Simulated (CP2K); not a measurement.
**PBE0/def2-SVP run of C4H5N (pyrrole)**

Aim: the energy change on altering one bond length of C4H5N (pyrrole) at PBE0/def2-SVP, from 2 runs. 

Program for the calculation: CP2K 2026.2.

## (1) Starting point

C4H5N: 10 atoms, total charge 0, spin state singlet. SMILES: `c1cc[nH]c1`. The coordinates come from a PBE0-D4/def2-TZVP relaxation.

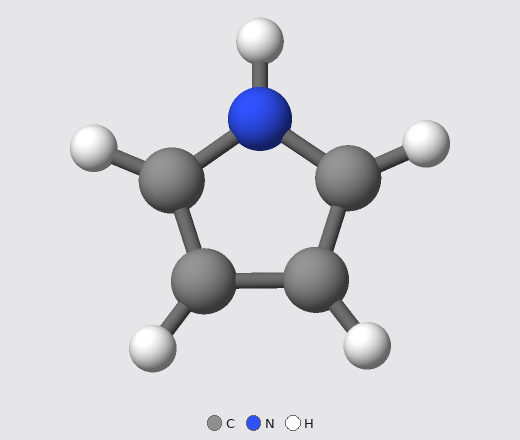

Viewed from a chosen angle; carbon grey, nitrogen blue, hydrogen white.

## (2) The energy at PBE0/def2-SVP

The input, molecule.xyz:

```xyz
10

C      0.384600     0.594100    -0.956400
C      0.750200    -0.724400    -0.589800
C      0.090300    -1.022300     0.574600
N     -0.655400     0.066100     0.918400
C     -0.486100     1.056300    -0.003400
H      0.721300     1.143400    -1.821400
H      1.421500    -1.381800    -1.119400
H      0.092400    -1.914300     1.179700
H     -1.241900     0.129000     1.729700
H     -0.993800     2.002600     0.090700
```

The input, calc.inp:

```
&FORCE_EVAL
  METHOD QUICKSTEP
  &DFT
    BASIS_SET_FILE_NAME ./def2_svp.basis
    POTENTIAL_FILE_NAME POTENTIAL
    ! Quickstep
    &QS
      METHOD GAPW
      EPS_DEFAULT 1.0E-10
    &END
    &MGRID
      CUTOFF 280
      REL_CUTOFF 50
      NGRIDS 4
    &END
    ! cluster boundary conditions
    &POISSON
      PERIODIC NONE
      POISSON_SOLVER MULTIPOLE
    &END
    &SCF
      SCF_GUESS ATOMIC
      EPS_SCF 1.0E-06
      MAX_SCF 40
      &OT
        MINIMIZER DIIS
        PRECONDITIONER FULL_ALL
      &END
      &OUTER_SCF
        EPS_SCF 1.0E-06
        MAX_SCF 10
      &END
    &END
    ! functional
    &XC
      &XC_FUNCTIONAL
        &HYB_GGA_XC_PBEH
        &END
      &END
      ! exact exchange
      &HF
        FRACTION 0.25
        &SCREENING
          EPS_SCHWARZ 1.0E-10
        &END
        &MEMORY
          MAX_MEMORY 1050
        &END
      &END
    &END
    &PRINT
      &MOMENTS
        PERIODIC F
        REFERENCE COM
        MAX_MOMENT 1
      &END
      &MO_CUBES
        NLUMO 1
        NHOMO -1
        WRITE_CUBE F
      &END
      &LOWDIN ON
      &END
      &HIRSHFELD OFF
      &END
      &MO_MOLDEN ON
        NDIGITS 8
        NLUMO 1
      &END
    &END
  &END
  ! atoms, cell and kinds
  &SUBSYS
    &CELL
      ABC 9.7 10.9 10.6
      PERIODIC NONE
    &END
    &TOPOLOGY
      COORD_FILE_NAME molecule.xyz
      COORD_FILE_FORMAT XYZ
      &CENTER_COORDINATES
      &END
    &END
    &KIND C
      BASIS_SET def2-SVP
      POTENTIAL ALL
      LEBEDEV_GRID 194
      RADIAL_GRID 100
    &END
    &KIND N
      BASIS_SET def2-SVP
      POTENTIAL ALL
      LEBEDEV_GRID 194
      RADIAL_GRID 100
    &END
    &KIND H
      BASIS_SET def2-SVP
      POTENTIAL ALL
      LEBEDEV_GRID 194
      RADIAL_GRID 100
    &END
  &END
&END

&GLOBAL
  PROJECT_NAME calc
  RUN_TYPE ENERGY
  PRINT_LEVEL MEDIUM
&END
```

Launch:

```sh
OMP_NUM_THREADS=1 cp2k.psmp calc.inp > calc.out
```

Output:

```text
CP2K| version string:                                       CP2K version 2026.2
[...]
 GLOBAL| Method name                                                        CP2K
[...]
 GLOBAL| Run type                                                         ENERGY
[...]
 DFT| Spin restricted Kohn-Sham (RKS) calculation                            RKS
 DFT| Multiplicity                                                             1
[...]
 DFT| Charge                                                                   0
[...]
 FUNCTIONAL| HYB_GGA_XC_PBEH:
[...]
 QS| Method:                                                                GAPW
[...]
 QS| Density cutoff [a.u.]:                                                140.0
[...]
 QS| Relative density cutoff [a.u.]:                                        25.0
[...]
                             - Atoms:                                         10
[...]
                             - Spherical basis functions:                     95
[...]
 Number of electrons:                                                         36
[...]
     1 OT DIIS     0.15E+00    4.3     0.24685999      -199.3415780047 -1.99E+02
[...]
    36 OT DIIS     0.15E+00    1.5     0.00000090      -209.7746583486 -1.47E-09
  *** SCF run converged in    36 steps ***
[...]
  Overlap energy of the core charge distribution:               0.00001038046828
  Self energy of the core charge distribution:               -171.30293301373641
  Core Hamiltonian energy:                                    -33.86844151225180
  Hartree energy:                                              66.83934734635777
  Exchange-correlation energy:                                 -9.61778214031038
  Hartree-Fock Exchange energy:                                -7.27430429329794
[...]
                     Mulliken Population Analysis
 #  Atom  Element  Kind  Atomic population                           Net charge
       1     C        1          6.076524                             -0.076524
       2     C        1          6.076376                             -0.076376
       3     C        1          5.954584                              0.045416
       4     N        2          7.144513                             -0.144513
       5     C        1          5.954469                              0.045531
       6     H        3          0.987558                              0.012442
       7     H        3          0.987301                              0.012699
       8     H        3          0.977806                              0.022194
       9     H        3          0.863304                              0.136696
      10     H        3          0.977564                              0.022436
 # Total charge                             36.000000                  0.000000
[...]
  Dipole moment [Debye]
    X= -0.1193712E+01 Y=  0.1268602E+00 Z=  0.1645011E+01  Total=      2.0364435
[...]
 HOMO - LUMO gap [eV] :    7.369894
 ENERGY| Total FORCE_EVAL ( QS ) energy [hartree]           -209.774658348567215
[...]
```

It took 61 s on 1 thread of Arm Neoverse V1, shared host; peak memory 0.66 GiB.

## (3) The distorted shape at the same level

The input, mol.inp:

```
&GLOBAL
    PROJECT_NAME mol
    RUN_TYPE ENERGY
    PRINT_LEVEL MEDIUM
&END GLOBAL

&FORCE_EVAL
    METHOD QS
    &DFT
        BASIS_SET_FILE_NAME ./def2_svp.basis
        POTENTIAL_FILE_NAME POTENTIAL
        CHARGE 0
        MULTIPLICITY 1
        &QS
            METHOD GAPW
            EPS_DEFAULT 1.0E-10
        &END QS
        &MGRID
            CUTOFF 280
            REL_CUTOFF 50
            NGRIDS 4
        &END MGRID
        &POISSON
            PERIODIC NONE
            POISSON_SOLVER MULTIPOLE
        &END POISSON
        &SCF
            SCF_GUESS ATOMIC
            EPS_SCF 1.0E-07
            MAX_SCF 80
            ADDED_MOS 10
            &DIAGONALIZATION
                ALGORITHM STANDARD
            &END DIAGONALIZATION
            &MIXING
                METHOD DIRECT_P_MIXING
                ALPHA 0.4
            &END MIXING
        &END SCF
        &XC
            &XC_FUNCTIONAL
                &HYB_GGA_XC_PBEH
                &END HYB_GGA_XC_PBEH
            &END XC_FUNCTIONAL
            &HF
                FRACTION 0.25
                &SCREENING
                    EPS_SCHWARZ 1.0E-10
                    SCREEN_ON_INITIAL_P F
                &END SCREENING
                &INTERACTION_POTENTIAL
                    POTENTIAL_TYPE COULOMB
                &END INTERACTION_POTENTIAL
                &MEMORY
                    MAX_MEMORY 1050
                &END MEMORY
            &END HF
        &END XC
        &PRINT
            &MOMENTS
                PERIODIC F
                REFERENCE COM
                MAX_MOMENT 1
            &END MOMENTS
            &MO ON
                ENERGIES T
                OCCUPATION_NUMBERS T
                NDIGITS 6
                &EACH
                    QS_SCF 0
                &END EACH
                ADD_LAST NUMERIC
            &END MO
            &LOWDIN ON
            &END LOWDIN
            &HIRSHFELD OFF
            &END HIRSHFELD
        &END PRINT
    &END DFT
    &SUBSYS
        &CELL
            ABC [angstrom] 9.7 10.9 11.6
            PERIODIC NONE
        &END CELL
        &COORD
            UNIT bohr
            C     -0.0367571    -0.1229815     0.1542565
            C      0.6541268    -2.6145854     0.8470301
            C     -0.5929035    -3.1775348     3.0474272
            N     -2.0020722    -1.1207569     3.6971150
            C     -1.6821416     0.7504499     1.9551655
            H      1.3630595     2.1607129    -3.4419472
            H      1.9227000    -3.8568913    -0.1537689
            H     -0.5889350    -4.8631705     4.1909004
            H     -3.1103966    -1.0018931     5.2302498
            H     -2.6415556     2.5386978     2.1329887
        &END COORD
        &TOPOLOGY
            &CENTER_COORDINATES
            &END CENTER_COORDINATES
        &END TOPOLOGY
        &KIND C
            BASIS_SET def2-SVP
            POTENTIAL ALL
            LEBEDEV_GRID 194
            RADIAL_GRID 100
        &END KIND
        &KIND N
            BASIS_SET def2-SVP
            POTENTIAL ALL
            LEBEDEV_GRID 194
            RADIAL_GRID 100
        &END KIND
        &KIND H
            BASIS_SET def2-SVP
            POTENTIAL ALL
            LEBEDEV_GRID 194
            RADIAL_GRID 100
        &END KIND
    &END SUBSYS
&END FORCE_EVAL
```

Launch:

```sh
OMP_NUM_THREADS=1 cp2k.psmp -i mol.inp > mol.out 2>&1
```

Output, cut to the lines that bear on the results:

```text
CP2K| version string:                                       CP2K version 2026.2
[...]
 GLOBAL| Method name                                                        CP2K
[...]
 GLOBAL| Run type                                                         ENERGY
[...]
 DFT| Spin restricted Kohn-Sham (RKS) calculation                            RKS
 DFT| Multiplicity                                                             1
[...]
 DFT| Charge                                                                   0
[...]
 FUNCTIONAL| HYB_GGA_XC_PBEH:
[...]
 QS| Method:                                                                GAPW
[...]
 QS| Density cutoff [a.u.]:                                                140.0
[...]
 QS| Relative density cutoff [a.u.]:                                        25.0
[...]
                             - Atoms:                                         10
[...]
                             - Spherical basis functions:                     95
[...]
 Number of electrons:                                                         36
[...]
     1 P_Mix/Diag. 0.40E+00    4.3     0.38520148      -211.0068821186 -2.11E+02
[...]
    20 DIIS/Diag.  0.11E-06    1.6     0.00000004      -209.5781995556 -2.33E-12
  *** SCF run converged in    20 steps ***
[...]
  Overlap energy of the core charge distribution:               0.00000920285584
  Self energy of the core charge distribution:               -171.30293301373641
  Core Hamiltonian energy:                                    -34.26782396415040
  Hartree energy:                                              67.23349127786084
  Exchange-correlation energy:                                 -9.45775742135534
  Hartree-Fock Exchange energy:                                -7.20834840275169
[...]
                     Mulliken Population Analysis
 #  Atom  Element  Kind  Atomic population                           Net charge
       1     C        1          6.028903                             -0.028903
       2     C        1          6.120148                             -0.120148
       3     C        1          5.945655                              0.054345
       4     N        2          7.150182                             -0.150182
[...]
  Dipole moment [Debye]
    X= -0.1586270E+01 Y= -0.5902656E+00 Z=  0.2690612E+01  Total=      3.1786882
 ENERGY| Total FORCE_EVAL ( QS ) energy [hartree]           -209.578199555591425
[...]
```

It took 37 s on 1 thread of Arm Neoverse V1, shared host; peak memory 0.72 GiB.

## (4) Summary of results

At PBE0/def2-SVP:

| quantity | value |
| --- | --- |
| first shape: total energy | -209.77466 Eh |
| first shape: dipole moment | 2.04 D |
| first shape: HOMO energy | -6.03 eV |
| first shape: LUMO energy | 1.34 eV |
| first shape: HOMO–LUMO gap | 7.37 eV |
| distorted shape: total energy | -209.57820 Eh |
| distorted shape: dipole moment | 3.18 D |
| distorted shape: HOMO energy | -6.42 eV |
| distorted shape: LUMO energy | -3.10 eV |
| distorted shape: HOMO–LUMO gap | 3.32 eV |
| energy change with the C1–H6 bond stretched from 1.079 to 2.373 Å | 5.346 eV |

What this shows: One bond (distorted shape) is far stretched, which a spin-restricted single reference describes badly; a broken-symmetry solution may lie lower. With the C1–H6 bond stretched from 1.079 to 2.373 Å the energy rises by 5.35 eV (123 kcal/mol). The first shape isn't relaxed at this level, so the change isn't measured from a minimum. A restricted reference can't describe the breaking bond well at this length.
